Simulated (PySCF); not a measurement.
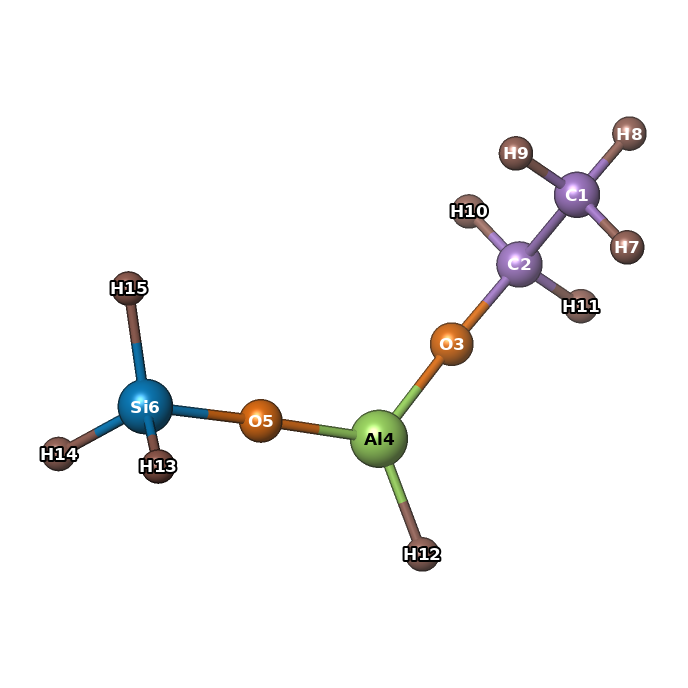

The computed structure is the end point of a GFN2-xTB optimisation. No frequency run is at hand to confirm it as a minimum. Method: B3LYP/pcJ-1 indirect spin-spin coupling, non-relativistic, gas phase (PySCF 2.14.0). Isotopes: 27Al, 13C, 1H, 17O, 29Si.

Give the spin–spin coupling constants of these pairs, with the number of bonds between them: O5/Si6, Si6/H14, Si6/H15, Si6/H13, Al4/Si6, Si6/H12.

```csv
pair,bonds apart,J (Hz)
"O5, Si6",1,−11.1
"Si6, H14",1,−229.1
"Si6, H15",1,−227.6
"Si6, H13",1,−228.9
"Al4, Si6",2,−9.6
"Si6, H12",3,−2.9
```

The geometry is semi-empirical. Around Al, Si such bond lengths and angles can be off by a tenth of an ångström or more and by several degrees, and values that hang on the shape move with them.

The B3LYP/pcJ-1 indirect spin-spin coupling run behind this (15 atoms in its input) needed 91 s of wall time on one thread of Arm Neoverse N1, with a peak memory of 1 GiB. The host was shared, so the time is rough.
